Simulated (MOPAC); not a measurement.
# PM6-D3 run of TiH3IO3 (SMILES [OH][Ti]([OH])([OH])[I])

Aim: a geometry optimisation of TiH3IO3. 

The calculation is run with MOPAC 23.2.5.

5 further runs of the same task are left out: 5 set aside as unsound or not needed.

## Step 1: Starting point

The species is TiH3IO3 (8 atoms), meant as a singlet with charge 0. SMILES: `[OH][Ti]([OH])([OH])[I]`. All atoms were displaced at random from a relaxed shape. The run starts from this shape.

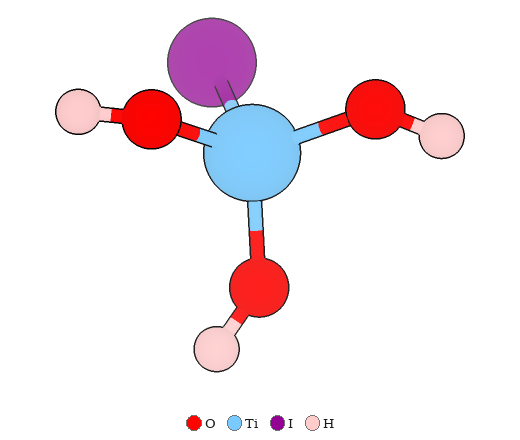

Viewed from a chosen angle; oxygen red, titanium blue, iodine purple, hydrogen pink.

## Step 2: A structure relaxation at PM6-D3

Contents of mol.mop:

```
DISP GNORM=0.02 BONDS CYCLES=300 EF PRECISE PM6-D3 AUX(PRECISION=9) THREADS=1

[OH][Ti]([OH])([OH])[I]
O     -0.710673     1.051838     1.179534
Ti     0.114764     0.125920    -0.081935
O      1.867455    -0.056126     0.317138
O     -0.584897    -1.480060    -0.332749
I     -0.165536     1.444908    -2.331598
H     -1.523931     1.544431     1.248444
H      2.473372    -0.731250     0.118352
H     -1.406042    -1.967017    -0.159179
```

Started as:

```console
$ mopac mol.mop
```

mol.out:

```text
MOPAC v23.2.5
PM6-D3 CALCULATION RESULTS
[...]
 *  GNORM      - EXIT WHEN GRADIENT NORM DROPS BELOW 0.020
[...]
           Empirical Formula: H3 O3 Ti I  =     8 atoms
      MOLECULAR POINT GROUP   :   C1
[...]
 CYCLE:     1 TIME:   0.008 TIME LEFT:  2.00D  GRAD.:    85.891 HEAT: -233.5135
[...]
 CYCLE:    38 TIME:   0.008 TIME LEFT:  2.00D  GRAD.:     0.016 HEAT: -265.0828
[...]
     SCF FIELD WAS ACHIEVED
[...]
                              SUM =       -265.08278 KCAL/MOL = FINAL HEAT OF FORMATION
          TOTAL ENERGY            =      -1238.61955 EV
          ELECTRONIC ENERGY       =      -3169.09031 EV
          CORE-CORE REPULSION     =       1930.47076 EV
          COSMO AREA              =        142.02 SQUARE ANGSTROMS
          COSMO VOLUME            =        134.59 CUBIC ANGSTROMS
          GRADIENT NORM           =          0.01637          =       0.00579 PER ATOM
          IONIZATION POTENTIAL    =          9.003730 EV
          HOMO LUMO ENERGIES (EV) =         -9.004 -2.244
          NO. OF FILLED LEVELS    =         16
          MOLECULAR WEIGHT        =        225.8264         POINT GROUP:  C3v
[...]
                             CARTESIAN COORDINATES
   1    O       -0.732969512     1.082891107     1.195927901
   2   Ti        0.075884891     0.083664511    -0.051515886
   3    O        1.828310563    -0.111466466     0.264352092
   4    O       -0.748563669    -1.486158261    -0.306065921
   5    I       -0.138697238     1.459306811    -2.401247700
   6    H       -1.156220121     1.609009026     1.841052986
   7    H        2.743412048    -0.209530037     0.422826387
   8    H       -1.180046544    -2.302519327    -0.445747256
           Empirical Formula: H3 O3 Ti I  =     8 atoms
      MOLECULAR POINT GROUP   :   C3v
[...]
              NET ATOMIC CHARGES AND DIPOLE CONTRIBUTIONS
  ATOM NO.   TYPE          CHARGE      No. of ELECS.   s-Pop       p-Pop       d-Pop
    1          O          -0.488186        6.4882     1.62747     4.86071
    2         Ti           0.804067        3.1959     0.01649     0.83668     2.34277
    3          O          -0.488197        6.4882     1.62748     4.86072
    4          O          -0.488201        6.4882     1.62747     4.86073
    5          I          -0.410099        7.4101     1.90286     5.50623     0.00101
    6          H           0.356871        0.6431     0.64313
    7          H           0.356871        0.6431     0.64313
    8          H           0.356873        0.6431     0.64313
 DIPOLE           X         Y         Z       TOTAL
 POINT-CHG.     0.451    -2.892     4.941     5.743
 HYBRID        -0.009     0.056    -0.096     0.111
 SUM            0.442    -2.836     4.846     5.632
[...]
 * JOB ENDED NORMALLY *
[...]
```

Wall time 0.16 s (1 thread of Intel Xeon Platinum 8559C (Emerald Rapids), shared host).

The path in brief:

```
step  energy from the first frame kept (eV)  largest force (eV/Å)
   0                                 0.0000                1.7104
   2                                -0.6835                2.6044
   4                                -1.1040                1.1581
   6                                -1.2441                0.3870
   8                                -1.2805                0.2593
  10                                -1.3110                0.3775
  12                                -1.3310                0.3035
  14                                -1.3516                0.3025
  16                                -1.3659                0.1340
  18                                -1.3676                0.0309
  20                                -1.3682                0.0384
  22                                -1.3687                0.0203
  24                                -1.3688                0.0148
  26                                -1.3689                0.0097
  28                                -1.3689                0.0147
  30                                -1.3690                0.0031
  32                                -1.3690                0.0015
  34                                -1.3690                0.0016
  36                                -1.3690                0.0007
  37                                -1.3690                0.0004
```

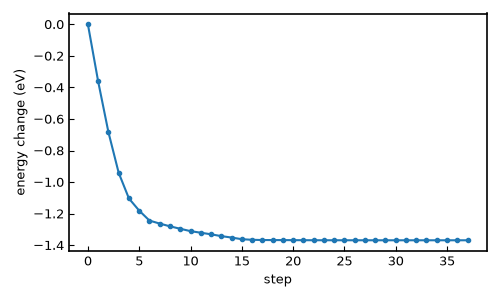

Energy along the run.

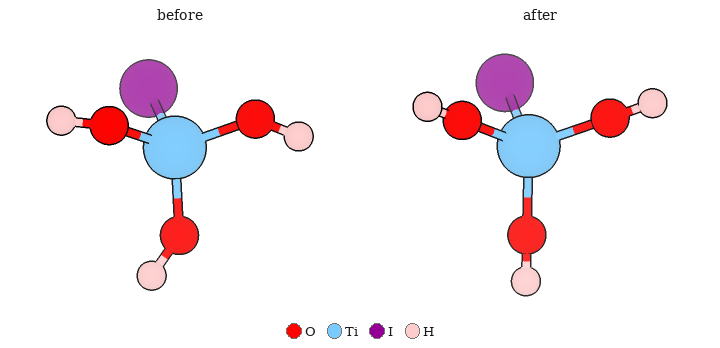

Before and after, at one scale.

After the run. Bond lengths: O1–Ti2 1.791 Å, Ti2–O3 1.791 Å, Ti2–O4 1.791 Å, Ti2–I5 2.731 Å, O1–H6 0.934 Å, O3–H7 0.934 Å, O4–H8 0.934 Å. Angles: O1–Ti2–O3 112.3°, O1–Ti2–O4 112.3°, O1–Ti2–I5 106.4°, O3–Ti2–O4 112.3°, O3–Ti2–I5 106.5°, O4–Ti2–I5 106.4°, Ti2–O1–H6 179.5°, Ti2–O3–H7 179.5°, Ti2–O4–H8 179.5°.

## Step 3: Results

At PM6-D3:

| quantity | value |
| --- | --- |
| total energy at the end | -45.51843 Eh |
| dipole moment | 5.63 D |
| HOMO energy | -9.00 eV |
| LUMO energy | -2.24 eV |
| HOMO–LUMO gap | 6.76 eV |
| dispersion energy | -8.65 kJ/mol |
| heat of formation | -265.1 kcal/mol |

In words: At the final geometry: Bond lengths: O1–Ti2 1.791 Å, Ti2–O3 1.791 Å, Ti2–O4 1.791 Å, Ti2–I5 2.731 Å, O1–H6 0.934 Å, O3–H7 0.934 Å, O4–H8 0.934 Å. Angles: O1–Ti2–O3 112.3°, O1–Ti2–O4 112.3°, O1–Ti2–I5 106.4°, O3–Ti2–O4 112.3°, O3–Ti2–I5 106.5°, O4–Ti2–I5 106.4°, Ti2–O1–H6 179.5°, Ti2–O3–H7 179.5°, Ti2–O4–H8 179.5°. The optimisation took 37 steps and changed the energy by -1.369 eV.
